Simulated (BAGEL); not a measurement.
**B3LYP/6-31G(d) (density fitting with qzvpp-jkfit, spherical functions) run of C3H4ClN (3-chloropropionitrile)**

Aim: the energy change on altering one bond length of C3H4ClN (3-chloropropionitrile) at B3LYP/6-31G* (density fitting with qzvpp-jkfit, spherical functions), from 2 runs. 

The calculation is run with BAGEL 1.2.2.

### Step 1. Starting point

C3H4ClN has 9 atoms, charge 0, and is taken as a singlet. As SMILES, `N#CCCCl`. The coordinates come from a GFN2-xTB relaxation.

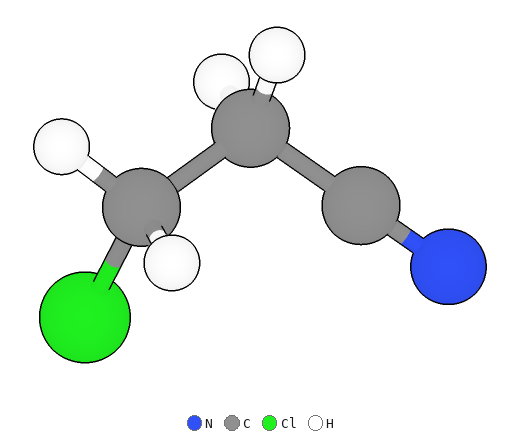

The structure, seen from a chosen angle (nitrogen blue, carbon grey, chlorine green, hydrogen white).

### Step 2. The energy at B3LYP/6-31G(d) (density fitting with qzvpp-jkfit, spherical functions)

File dft.json:

```json
{ "bagel": [

{
  "title": "molecule",
  "basis": "6-31gs.json",
  "df_basis": "qzvpp-jkfit",
  "angstrom": "true",
  "geometry": [
    { "atom": "N", "xyz": [       0.678920,      -1.172900,      -2.196840 ] },
    { "atom": "C", "xyz": [       0.676850,      -0.645040,      -1.184380 ] },
    { "atom": "C", "xyz": [       0.671570,       0.012390,       0.101520 ] },
    { "atom": "C", "xyz": [      -0.748300,       0.200630,       0.627870 ] },
    { "atom": "Cl", "xyz": [      -1.655990,       1.341840,      -0.411030 ] },
    { "atom": "H", "xyz": [       1.240500,      -0.602830,       0.805660 ] },
    { "atom": "H", "xyz": [       1.168590,       0.980890,      -0.000830 ] },
    { "atom": "H", "xyz": [      -1.299020,      -0.740100,       0.626980 ] },
    { "atom": "H", "xyz": [      -0.733140,       0.625120,       1.631050 ] }
  ]
},

{ "title": "ks", "xc_func": "b3lyp" },

{ "title": "print", "file": "orbitals.molden", "orbitals": "true" }

]}
```

The basis set 6-31G* is read from a file made from the Basis Set Exchange's data (not shown).

Started as:

```
$ BAGEL_NUM_THREADS=1 BAGEL dft.json > dft.out
```

Output:

```text
* using 1 threads per process

  ===============================================================
  ===============================================================

  *** Geometry ***

  { "atom" : "N", "xyz" : [      1.282973,     -2.216460,     -4.151426 ] },
  { "atom" : "C", "xyz" : [      1.279061,     -1.218949,     -2.238154 ] },
  { "atom" : "C", "xyz" : [      1.269083,      0.023414,      0.191845 ] },
  { "atom" : "C", "xyz" : [     -1.414082,      0.379136,      1.186502 ] },
  { "atom" : "Cl", "xyz" : [     -3.129368,      2.535710,     -0.776734 ] },
  { "atom" : "H", "xyz" : [      2.344205,     -1.139184,      1.522477 ] },
  { "atom" : "H", "xyz" : [      2.208315,      1.853613,     -0.001568 ] },
  { "atom" : "H", "xyz" : [     -2.454792,     -1.398586,      1.184820 ] },
  { "atom" : "H", "xyz" : [     -1.385434,      1.181306,      3.082238 ] },

  Number of auxiliary basis functions:      502

  Since a DF basis is specified, we compute 2- and 3-index integrals:
    o Being stored without compression. Storage requirement is 0.027 GB

  Number of basis functions:       82
  Number of electrons      :       46

    * METHOD: MOLECULE                             0.27

  *** Kohn-Sham DFT ***

    * Removing 18083 points whose weight is below 1.00e-10
    * Grid points: 116071

  === Nuclear Repulsion ===
   192.7898444401

       - DIIS with orbital gradients will be used.

  === KS iteration (b3lyp / 6-31gs.json) ===
      0       -566.71312086          0.13919666           0.37
      1       -443.36475914          0.22141378           0.35
      2       -540.18053874          0.13962950           0.35
      3       -593.47853223          0.15774868           0.35
      4       -609.36869795          0.10407480           0.36
      5       -608.71362615          0.11920655           0.35
      6       -608.50853551          0.11955496           0.35
      7       -617.43442959          0.10004740           0.35
      8       -547.65223683          0.15012940           0.35
      9       -630.69118729          0.03416749           0.35
     10       -630.95601161          0.03891876           0.35
     11       -631.57447270          0.01357308           0.35
     12       -631.56284756          0.01380796           0.35
     13       -631.64671774          0.00156334           0.35
     14       -631.64875316          0.00073551           0.36
     15       -631.64925849          0.00012379           0.36
     16       -631.64926439          0.00002790           0.35
     17       -631.64926473          0.00001278           0.36
     18       -631.64926480          0.00000769           0.35
     19       -631.64926482          0.00000232           0.35
     20       -631.64926482          0.00000069           0.36
     21       -631.64926482          0.00000012           0.35
     22       -631.64926482          0.00000002           0.35
     23       -631.64926482          0.00000001           0.35
    * SCF iteration converged.

    * Permanent dipole moment:
           (   -0.341941,    -0.191695,    -1.673951) a.u.

    * METHOD: KS                                   9.12

    * METHOD: PRINT                                0.02

  ===============================================================
```

It took 9.6 s on 1 thread of Arm Neoverse V1, shared host; peak memory 0.46 GiB.

### Step 3. The distorted shape, same level

File job.json:

```json
{ "bagel": [

{
  "title": "molecule",
  "basis": "6-31gs.json",
  "df_basis": "qzvpp-jkfit",
  "angstrom": true,
  "geometry": [
    { "atom": "N", "xyz": [       0.666792,      -1.512484,      -2.999366 ] },
    { "atom": "C", "xyz": [       0.664722,      -0.984624,      -1.986906 ] },
    { "atom": "C", "xyz": [       0.659442,      -0.327194,      -0.701006 ] },
    { "atom": "C", "xyz": [      -0.760428,      -0.138954,      -0.174656 ] },
    { "atom": "Cl", "xyz": [      -1.668118,       1.002256,      -1.213556 ] },
    { "atom": "H", "xyz": [       1.228372,      -0.942414,       0.003134 ] },
    { "atom": "H", "xyz": [       1.156462,       0.641306,      -0.803356 ] },
    { "atom": "H", "xyz": [      -1.311148,      -1.079684,      -0.175546 ] },
    { "atom": "H", "xyz": [      -0.733140,       0.625120,       1.631050 ] }
  ]
},

{ "title": "ks", "xc_func": "b3lyp" },

{ "title": "print", "file": "orbitals.molden", "orbitals": true }

]}
```

The basis set 6-31G* is read from a file made from the Basis Set Exchange's data (not shown).

Started as:

```
$ BAGEL_NUM_THREADS=1 BAGEL job.json > job.out
```

Output:

```text
* using 1 threads per process

  ===============================================================
  ===============================================================

  *** Geometry ***

  { "atom" : "N", "xyz" : [      1.260054,     -2.858181,     -5.667980 ] },
  { "atom" : "C", "xyz" : [      1.256143,     -1.860670,     -3.754708 ] },
  { "atom" : "C", "xyz" : [      1.246165,     -0.618307,     -1.324709 ] },
  { "atom" : "C", "xyz" : [     -1.437001,     -0.262585,     -0.330052 ] },
  { "atom" : "Cl", "xyz" : [     -3.152286,      1.893989,     -2.293288 ] },
  { "atom" : "H", "xyz" : [      2.321287,     -1.780904,      0.005922 ] },
  { "atom" : "H", "xyz" : [      2.185396,      1.211893,     -1.518123 ] },
  { "atom" : "H", "xyz" : [     -2.477711,     -2.040307,     -0.331734 ] },
  { "atom" : "H", "xyz" : [     -1.385434,      1.181306,      3.082238 ] },

  Number of auxiliary basis functions:      502

  Since a DF basis is specified, we compute 2- and 3-index integrals:
    o Being stored without compression. Storage requirement is 0.027 GB

  Number of basis functions:       82
  Number of electrons      :       46

    * METHOD: MOLECULE                             0.27

  *** Kohn-Sham DFT ***

    * Removing 17235 points whose weight is below 1.00e-10
    * Grid points: 116919

  === Nuclear Repulsion ===
   189.8152190801

       - DIIS with orbital gradients will be used.

  === KS iteration (b3lyp / 6-31gs.json) ===
      0       -569.11873115          0.13239301           0.39
      1       -445.23996377          0.22673859           0.37
      2       -539.50771554          0.13572672           0.36
      3       -584.40175521          0.14535451           0.36
      4       -612.39937714          0.09138233           0.35
      5       -611.60426279          0.12168620           0.35
      6       -612.35978660          0.12027913           0.34
      7       -615.12699027          0.12234924           0.34
      8       -542.57532068          0.15084140           0.34
      9       -630.61575102          0.04002827           0.34
     10       -629.60507041          0.05960277           0.34
     11       -631.45596542          0.01308982           0.35
     12       -631.47138150          0.01079927           0.35
     13       -631.52329844          0.00181519           0.35
     14       -631.52474559          0.00082320           0.35
     15       -631.52523604          0.00013006           0.35
     16       -631.52523986          0.00011982           0.35
     17       -631.52524606          0.00002133           0.35
     18       -631.52524625          0.00000951           0.34
     19       -631.52524628          0.00000586           0.35
     20       -631.52524629          0.00000188           0.35
     21       -631.52524629          0.00000076           0.35
     22       -631.52524629          0.00000024           0.35
     23       -631.52524629          0.00000018           0.35
     24       -631.52524629          0.00000005           0.35
     25       -631.52524629          0.00000004           0.35
     26       -631.52524629          0.00000001           0.35
    * SCF iteration converged.

    * Permanent dipole moment:
           (   -0.306573,    -0.142826,    -1.214597) a.u.

    * METHOD: KS                                  10.13

    * METHOD: PRINT                                0.02

  ===============================================================
```

It took 11 s on 1 thread of Arm Neoverse V1, shared host; peak memory 0.46 GiB.

### Step 4. What came out

Level: B3LYP/6-31G* (density fitting with qzvpp-jkfit, spherical functions).

| quantity | value |
| --- | --- |
| first shape: total energy | -631.64926 Eh |
| first shape: dipole moment | 4.37 D |
| first shape: HOMO energy | -8.46 eV |
| first shape: LUMO energy | 0.27 eV |
| first shape: HOMO–LUMO gap | 8.73 eV |
| distorted shape: total energy | -631.52525 Eh |
| distorted shape: dipole moment | 3.20 D |
| distorted shape: HOMO energy | -7.90 eV |
| distorted shape: LUMO energy | -2.77 eV |
| distorted shape: HOMO–LUMO gap | 5.13 eV |
| energy change with the C4–H9 bond stretched from 1.089 to 1.961 Å | 3.375 eV |

In words: One bond (distorted shape) is far stretched, which a spin-restricted single reference describes badly; a broken-symmetry solution may lie lower. With the C4–H9 bond stretched from 1.089 to 1.961 Å the energy rises by 3.37 eV (78 kcal/mol). The first shape isn't relaxed at this level, so the change isn't measured from a minimum. A restricted reference can't describe the breaking bond well at this length.
